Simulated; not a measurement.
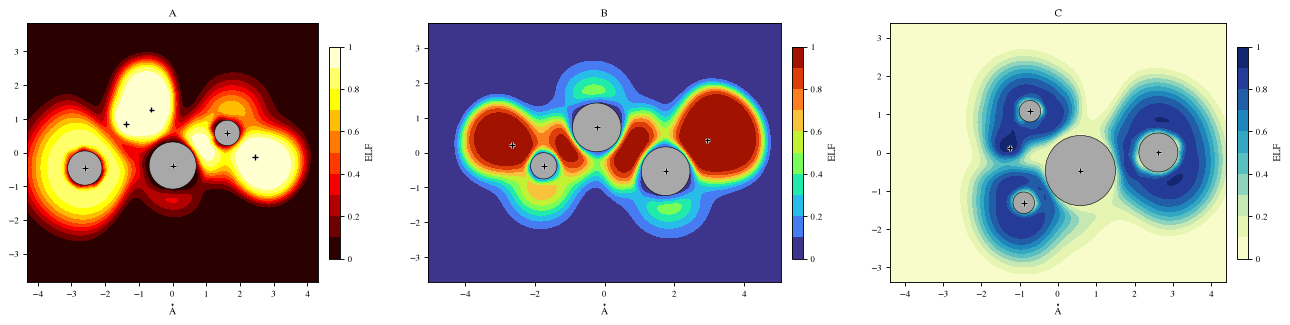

The ELF of 3 systems, each on a plane through atoms (crosses mark nuclei in the plane; grey discs cover the cores).

The calculation used RKS PBE0-D4/def2-TZVPP.

System 1: CH8Si2, the plane of atoms Si1, C2 and H6. The reactant side of a reaction path; geometry: PBE0-D4/def2-TZVP.

```xyz
11

Si   -0.2252    0.4299   -0.7117
C     1.6180    0.5178   -0.3695
H    -0.4713   -0.1864   -2.0466
H    -0.8090    1.8012   -0.7391
Si   -1.3423   -0.8296    0.9145
H     2.1250    1.1086   -1.1356
H     2.0590   -0.4813   -0.3622
H     1.8104    0.9809    0.6007
H    -2.8028   -0.8910    0.6347
H    -0.8132   -2.2215    0.9512
H    -1.1484   -0.2288    2.2637
```

System 2: ClGaH2O2, the plane of atoms O3, Ga1 and Cl5. A transition-state structure; geometry: PBE0-D4/def2-TZVP.

```xyz
6

Ga   -0.6299    0.3381   -0.6257
O     0.9462   -0.1296    0.5735
O    -0.4861   -1.3288   -0.9276
H     0.5535   -1.0287    0.0790
Cl   -1.2727    2.3283   -0.6320
H     0.8890   -0.1793    1.5328
```

System 3: C3H9Si···H···H···Cl, the plane of atoms Si1, C3 and H8. A transition-state structure; geometry: PBE0-D4/def2-TZVP.

| atom | x (Å) | y (Å) | z (Å) |
| --- | --- | --- | --- |
| Si | 0.1322 | 0.0315 | 0.0156 |
| H | 1.6315 | -0.8767 | -0.2522 |
| C | -0.5803 | -1.6053 | -0.5841 |
| C | -0.2752 | 1.2920 | -1.2805 |
| C | -0.3703 | 0.2135 | 1.7901 |
| H | 1.9751 | -0.1364 | 0.0187 |
| Cl | 2.1706 | 1.5459 | 0.6107 |
| H | -1.6734 | -1.5290 | -0.5919 |
| H | -0.3122 | -2.4390 | 0.0698 |
| H | -0.2598 | -1.8489 | -1.6006 |
| H | -0.2683 | 2.2969 | -0.8602 |
| H | 0.4726 | 1.2640 | -2.0759 |
| H | -1.2512 | 1.0668 | -1.7219 |
| H | -0.3562 | 1.2607 | 2.0899 |
| H | -1.3664 | -0.2141 | 1.9388 |
| H | 0.3313 | -0.3219 | 2.4338 |

Which map belongs to which system?

Panel A is system 3, C3H9Si···H···H···Cl: the plane holds Si, H, C and Cl. H2···H6 (0.86 Å): the ELF is about 1 at the midpoint. Panel B is system 1, CH8Si2: the plane holds Si, C and H. C–Si (1.88 Å): the ELF peaks at about 0.95 between the atoms (localised, covalent bonding). Panel C is system 2, ClGaH2O2: the plane holds Ga, O, H and Cl. Ga–O (1.70 Å): the ELF peaks at about 0.75 in the valence shell of O, 0.6 Å from its nucleus, and is about 0.20 at the midpoint.

Run times: 3 timed runs behind this (PBE0-D4/def2-TZVPP; inputs of 6 to 16 atoms) took 3.6 to 5.5 s of wall time each, on 4 to 8 threads of AMD EPYC or Intel Xeon at 2.7 GHz. Launch command of the longest: `dft run in.yaml --threads 4 --pin off --events-out ev --progress --plain --max-ram 9574MiB`. The hosts were shared with other jobs. The program was a development build.
